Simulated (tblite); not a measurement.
## Run report: AlHCl₂F (charge −1), geometry relaxation

- system: AlHCl₂F, charge −1
- method: GFN2-xTB geometry optimisation, gas phase (tblite 0.8.0)

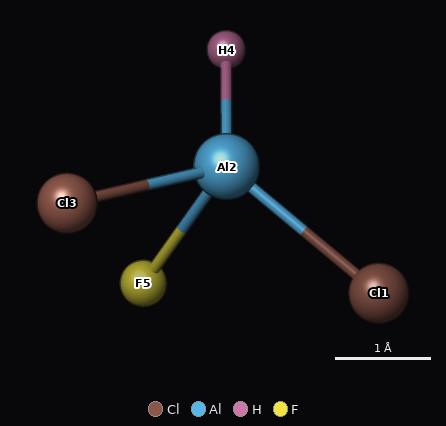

Fig. 1: The input geometry (ball-and-stick view, seen at a tilt; atoms are numbered from 1 in the order of the input). Sticks mark near contacts. Bond lengths as drawn: Al–Cl 2.09 to 2.14 Å, Al–F 1.90 Å and Al–H 1.57 Å.

Input file:
```
{"job": {"kind": "relax", "xc": "GFN2-xTB", "basis": "xTB"}, "charge": -1, "multiplicity": 1}
Cl    -1.772200    -0.952000    -0.010400
Al    -0.006900     0.161500    -0.036300
Cl     1.837400    -0.912700     0.018800
H     -0.015600     1.732300    -0.060600
F      0.076200    -0.045400     1.855400
```

The first line tells a small driver script what to run in tblite; the rest is the geometry in Å.

Machine: 1 CPU thread, shared host.

Run as:
```bash
OMP_NUM_THREADS=1 python <driver script> task.json out
```

Log:
```
step      E/eV     max force
  0    -431.77020    3.891
  1    -432.03459    3.370
  2    -432.47161    3.153
  3    -432.56572    1.247
  4    -432.69192    0.785
  5    -432.93412    0.575
  6    -432.95276    0.548
  7    -432.98306    0.370
  8    -432.99662    0.259
  9    -432.99958    0.174
 10    -433.00104    0.110
 11    -433.00205    0.083
 12    -433.00272    0.099
 13    -433.00362    0.125
 14    -433.00479    0.138
 15    -433.00617    0.107
 16    -433.00702    0.061
 17    -433.00729    0.037
 18    -433.00739    0.043
 19    -433.00754    0.053
 20    -433.00776    0.056
 21    -433.00796    0.042
 22    -433.00804    0.017
 23    -433.00805    0.006
```

Trajectory as extended XYZ (Å, eV, eV/Å), 24 frames, from step=0 to step=23:
```
5
Properties=species:S:1:pos:R:3:forces:R:3 step=0 energy=-431.77020
Cl   -1.7722   -0.9520   -0.0104   -0.2600   0.0400  -0.9510
Al   -0.0069    0.1615   -0.0363    0.5610  -0.4070   3.8290
Cl    1.8374   -0.9127    0.0188   -0.0050   0.1750  -1.1520
H    -0.0156    1.7323   -0.0606   -0.0250  -0.4710  -0.7760
F     0.0762   -0.0454    1.8554   -0.2700   0.6620  -0.9500
5
Properties=species:S:1:pos:R:3:forces:R:3 step=1 energy=-432.03459
Cl   -1.7759   -0.9514   -0.0240   -0.2170   0.0530  -0.8920
Al    0.0011    0.1557    0.0184    0.3740  -0.2910   3.3370
Cl    1.8374   -0.9102    0.0023    0.0930   0.1120  -1.0710
H    -0.0160    1.7256   -0.0716   -0.0140  -0.4890  -0.6980
F     0.0723   -0.0359    1.8418   -0.2350   0.6160  -0.6760
5
Properties=species:S:1:pos:R:3:forces:R:3 step=2 energy=-432.47161
Cl   -1.7888   -0.9483   -0.0768    0.0530   0.1510  -0.6070
Al    0.0234    0.1383    0.2164   -0.1800   0.2100  -1.4300
Cl    1.8427   -0.9035   -0.0611    0.1620   0.0350  -0.7620
H    -0.0169    1.6967   -0.1130    0.0250  -0.6070  -0.3460
F     0.0584    0.0005    1.8015   -0.0590   0.2110   3.1450
5
Properties=species:S:1:pos:R:3:forces:R:3 step=3 energy=-432.56572
Cl   -1.7872   -0.9470   -0.0786    0.0540   0.1530  -0.6150
Al    0.0200    0.1418    0.1844   -0.0640  -0.0540   0.5680
Cl    1.8437   -0.9036   -0.0638    0.0830   0.0770  -0.7480
H    -0.0166    1.6929   -0.1132    0.0180  -0.5180  -0.4010
F     0.0589   -0.0004    1.8381   -0.0910   0.3410   1.1960
5
Properties=species:S:1:pos:R:3:forces:R:3 step=4 energy=-432.69192
Cl   -1.7881   -0.9421   -0.1059    0.1670   0.1930  -0.4930
Al    0.0217    0.1396    0.2153   -0.0550  -0.2050   0.6830
Cl    1.8474   -0.9003   -0.0971   -0.0700   0.1400  -0.5870
H    -0.0162    1.6719   -0.1318    0.0220  -0.4350  -0.3230
F     0.0540    0.0146    1.8864   -0.0640   0.3070   0.7200
5
Properties=species:S:1:pos:R:3:forces:R:3 step=5 energy=-432.93412
Cl   -1.7848   -0.9190   -0.2125    0.5030   0.2770  -0.0260
Al    0.0291    0.1209    0.3531   -0.0600  -0.4280   0.2180
Cl    1.8535   -0.8828   -0.2267   -0.4910   0.2840  -0.0320
H    -0.0142    1.5892   -0.2050    0.0420  -0.3060   0.0510
F     0.0353    0.0755    2.0581    0.0060   0.1730  -0.2110
5
Properties=species:S:1:pos:R:3:forces:R:3 step=6 energy=-432.95276
Cl   -1.7768   -0.9114   -0.2291    0.4790   0.2410   0.0280
Al    0.0294    0.1118    0.3768   -0.0530  -0.3420   0.0500
Cl    1.8471   -0.8759   -0.2469   -0.4820   0.2590   0.0340
H    -0.0133    1.5718   -0.2153    0.0430  -0.3040   0.1210
F     0.0324    0.0874    2.0814    0.0120   0.1450  -0.2320
5
Properties=species:S:1:pos:R:3:forces:R:3 step=7 energy=-432.98306
Cl   -1.7521   -0.8942   -0.2509    0.2910   0.1000   0.0510
Al    0.0283    0.0903    0.4088   -0.0160  -0.0770  -0.1660
Cl    1.8245   -0.8591   -0.2735   -0.3330   0.1430   0.0770
H    -0.0108    1.5389   -0.2255    0.0410  -0.2620   0.2010
F     0.0289    0.1079    2.1081    0.0170   0.0960  -0.1620
5
Properties=species:S:1:pos:R:3:forces:R:3 step=8 energy=-432.99662
Cl   -1.7312   -0.8832   -0.2557    0.0520  -0.0440  -0.0100
Al    0.0264    0.0767    0.4151    0.0210   0.1350  -0.1430
Cl    1.8036   -0.8472   -0.2791   -0.1210   0.0150   0.0250
H    -0.0085    1.5195   -0.2226    0.0330  -0.1770   0.1860
F     0.0285    0.1180    2.1093    0.0150   0.0710  -0.0580
5
Properties=species:S:1:pos:R:3:forces:R:3 step=9 energy=-432.99958
Cl   -1.7256   -0.8822   -0.2532   -0.0340  -0.0870  -0.0480
Al    0.0260    0.0763    0.4094    0.0190   0.1550  -0.0560
Cl    1.7965   -0.8448   -0.2752   -0.0250  -0.0340  -0.0200
H    -0.0075    1.5152   -0.2162    0.0280  -0.1030   0.1380
F     0.0294    0.1193    2.1022    0.0130   0.0690  -0.0130
5
Properties=species:S:1:pos:R:3:forces:R:3 step=10 energy=-433.00104
Cl   -1.7248   -0.8841   -0.2518   -0.0410  -0.0840  -0.0580
Al    0.0261    0.0797    0.4045    0.0000   0.0890   0.0080
Cl    1.7939   -0.8452   -0.2725    0.0070  -0.0470  -0.0410
H    -0.0067    1.5132   -0.2104    0.0230  -0.0280   0.0910
F     0.0303    0.1201    2.0972    0.0100   0.0700   0.0000
5
Properties=species:S:1:pos:R:3:forces:R:3 step=11 energy=-433.00205
Cl   -1.7250   -0.8869   -0.2531   -0.0160  -0.0650  -0.0490
Al    0.0263    0.0836    0.4027   -0.0200  -0.0080   0.0420
Cl    1.7923   -0.8462   -0.2729    0.0090  -0.0450  -0.0440
H    -0.0056    1.5104   -0.2053    0.0190   0.0490   0.0510
F     0.0308    0.1228    2.0956    0.0080   0.0690   0.0000
5
Properties=species:S:1:pos:R:3:forces:R:3 step=12 energy=-433.00272
Cl   -1.7249   -0.8894   -0.2564    0.0110  -0.0480  -0.0330
Al    0.0262    0.0855    0.4042   -0.0290  -0.0720   0.0370
Cl    1.7910   -0.8471   -0.2758   -0.0040  -0.0380  -0.0340
H    -0.0045    1.5079   -0.2020    0.0150   0.0930   0.0320
F     0.0311    0.1269    2.0969    0.0070   0.0640  -0.0010
5
Properties=species:S:1:pos:R:3:forces:R:3 step=13 energy=-433.00362
Cl   -1.7241   -0.8933   -0.2622    0.0410  -0.0270  -0.0110
Al    0.0255    0.0860    0.4079   -0.0300  -0.1200   0.0080
Cl    1.7887   -0.8488   -0.2812   -0.0230  -0.0290  -0.0160
H    -0.0027    1.5057   -0.1972    0.0090   0.1230   0.0190
F     0.0314    0.1342    2.0998    0.0040   0.0530   0.0000
5
Properties=species:S:1:pos:R:3:forces:R:3 step=14 energy=-433.00479
Cl   -1.7221   -0.8993   -0.2696    0.0650  -0.0080   0.0120
Al    0.0239    0.0846    0.4119   -0.0230  -0.1320  -0.0310
Cl    1.7850   -0.8519   -0.2881   -0.0420  -0.0200   0.0030
H     0.0000    1.5054   -0.1898    0.0000   0.1260   0.0100
F     0.0320    0.1449    2.1026    0.0000   0.0340   0.0060
5
Properties=species:S:1:pos:R:3:forces:R:3 step=15 energy=-433.00617
Cl   -1.7187   -0.9081   -0.2775    0.0740   0.0080   0.0270
Al    0.0213    0.0812    0.4142   -0.0040  -0.0900  -0.0570
Cl    1.7796   -0.8568   -0.2950   -0.0500  -0.0160   0.0150
H     0.0034    1.5089   -0.1784   -0.0120   0.0920   0.0020
F     0.0332    0.1585    2.1036   -0.0070   0.0070   0.0140
5
Properties=species:S:1:pos:R:3:forces:R:3 step=16 energy=-433.00702
Cl   -1.7156   -0.9147   -0.2805    0.0560   0.0080   0.0220
Al    0.0193    0.0780    0.4124    0.0140  -0.0170  -0.0400
Cl    1.7754   -0.8611   -0.2971   -0.0380  -0.0190   0.0090
H     0.0055    1.5148   -0.1694   -0.0190   0.0410  -0.0050
F     0.0342    0.1667    2.1014   -0.0130  -0.0120   0.0150
5
Properties=species:S:1:pos:R:3:forces:R:3 step=17 energy=-433.00729
Cl   -1.7142   -0.9164   -0.2791    0.0360   0.0000   0.0090
Al    0.0190    0.0771    0.4095    0.0190   0.0260  -0.0090
Cl    1.7741   -0.8629   -0.2955   -0.0220  -0.0240  -0.0030
H     0.0055    1.5187   -0.1669   -0.0190   0.0120  -0.0070
F     0.0344    0.1672    2.0990   -0.0130  -0.0150   0.0110
5
Properties=species:S:1:pos:R:3:forces:R:3 step=18 energy=-433.00739
Cl   -1.7134   -0.9164   -0.2777    0.0260  -0.0040   0.0010
Al    0.0193    0.0775    0.4079    0.0180   0.0380   0.0090
Cl    1.7738   -0.8637   -0.2943   -0.0140  -0.0260  -0.0100
H     0.0048    1.5204   -0.1669   -0.0170   0.0040  -0.0070
F     0.0342    0.1659    2.0979   -0.0120  -0.0120   0.0070
5
Properties=species:S:1:pos:R:3:forces:R:3 step=19 energy=-433.00754
Cl   -1.7117   -0.9165   -0.2763    0.0150  -0.0080  -0.0060
Al    0.0202    0.0787    0.4065    0.0130   0.0420   0.0290
Cl    1.7730   -0.8653   -0.2934   -0.0050  -0.0250  -0.0150
H     0.0037    1.5224   -0.1671   -0.0130  -0.0020  -0.0070
F     0.0337    0.1644    2.0972   -0.0100  -0.0080  -0.0010
5
Properties=species:S:1:pos:R:3:forces:R:3 step=20 energy=-433.00776
Cl   -1.7079   -0.9176   -0.2756    0.0030  -0.0090  -0.0110
Al    0.0217    0.0812    0.4060    0.0030   0.0360   0.0430
Cl    1.7707   -0.8686   -0.2938    0.0050  -0.0190  -0.0170
H     0.0019    1.5251   -0.1669   -0.0060  -0.0060  -0.0060
F     0.0325    0.1636    2.0974   -0.0050  -0.0030  -0.0090
5
Properties=species:S:1:pos:R:3:forces:R:3 step=21 energy=-433.00796
Cl   -1.7031   -0.9194   -0.2768   -0.0040  -0.0070  -0.0100
Al    0.0232    0.0839    0.4073   -0.0060   0.0190   0.0370
Cl    1.7674   -0.8728   -0.2964    0.0080  -0.0080  -0.0110
H     0.0003    1.5273   -0.1660    0.0010  -0.0050  -0.0040
F     0.0310    0.1647    2.0988    0.0010   0.0010  -0.0120
5
Properties=species:S:1:pos:R:3:forces:R:3 step=22 energy=-433.00804
Cl   -1.7006   -0.9207   -0.2787   -0.0020  -0.0020  -0.0040
Al    0.0237    0.0850    0.4094   -0.0070   0.0040   0.0150
Cl    1.7654   -0.8748   -0.2989    0.0040  -0.0010  -0.0030
H    -0.0001    1.5275   -0.1652    0.0030  -0.0010  -0.0020
F     0.0304    0.1667    2.1003    0.0030   0.0000  -0.0060
5
Properties=species:S:1:pos:R:3:forces:R:3 step=23 energy=-433.00805
Cl   -1.7005   -0.9209   -0.2795    0.0010  -0.0010  -0.0010
Al    0.0235    0.0849    0.4103   -0.0050   0.0010   0.0030
Cl    1.7652   -0.8748   -0.2997    0.0000   0.0000   0.0000
H     0.0001    1.5270   -0.1650    0.0020   0.0000  -0.0010
F     0.0305    0.1675    2.1008    0.0020  -0.0010  -0.0010
```

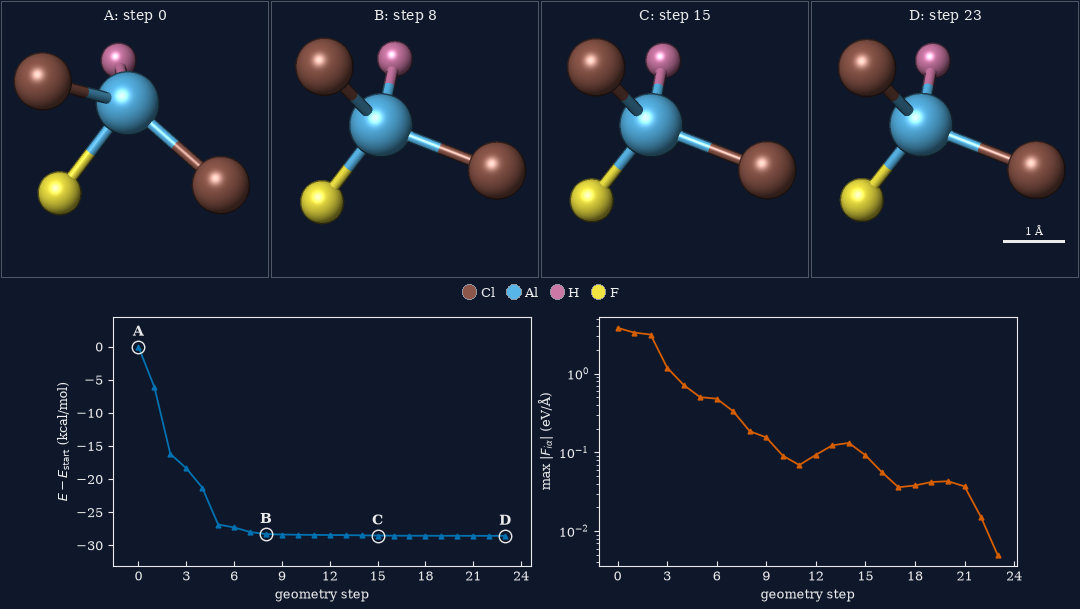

Fig. 2: Frames of the relaxation (ball-and-stick view, seen at a tilt) above the curves, on which the letters mark them (steps are counted from 0).

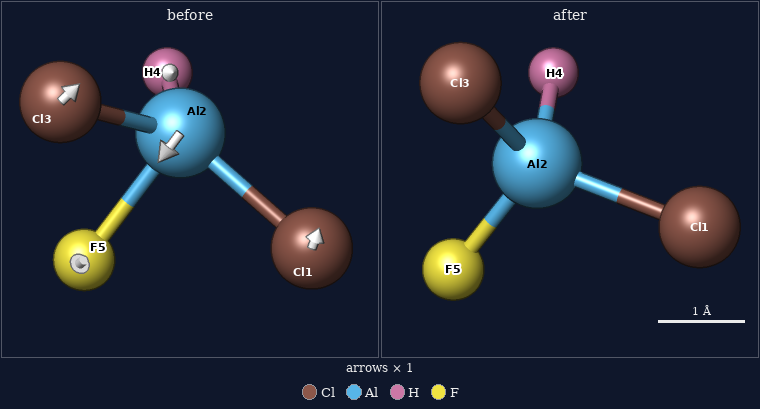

Fig. 3: Before (left) and after (right) the relaxation, at one scale (ball-and-stick view, seen at a tilt). The white arrows give the displacements, at true length. The energy falls by 28.5 kcal/mol in 23 geometry steps. The largest force component goes from 3.8 to 0.005 eV/Å. The atom that moves furthest after the best rigid fit is Al2 (0.45 Å). Largest moves by element: Al 0.45 Å, F 0.33 Å, Cl 0.33 Å, H 0.23 Å. Among the contacts that change: Al2–F5 1.905 → 1.693 Å, Cl1–Al2 2.087 → 2.112 Å, Al2–Cl3 2.135 → 2.112 Å, Al2–H4 1.571 → 1.553 Å. Among the angles that change: Cl3–Al2–F5 83.2° → 110.8°, Cl1–Al2–F5 88.1° → 110.7°, Cl1–Al2–H4 121.9° → 108.0°. (Atoms are counted from 1 in the order of the input.)

Summary:

- outcome: converged
- total energy: −433.0080 eV
- peak memory: 0.32 GiB

Cost: the GFN2-xTB geometry optimisation behind this (5 atoms in its input) took 0.29 s (wall time) on one thread of Intel Xeon Platinum 8259CL. The machine was shared with other jobs, which can slow a run.
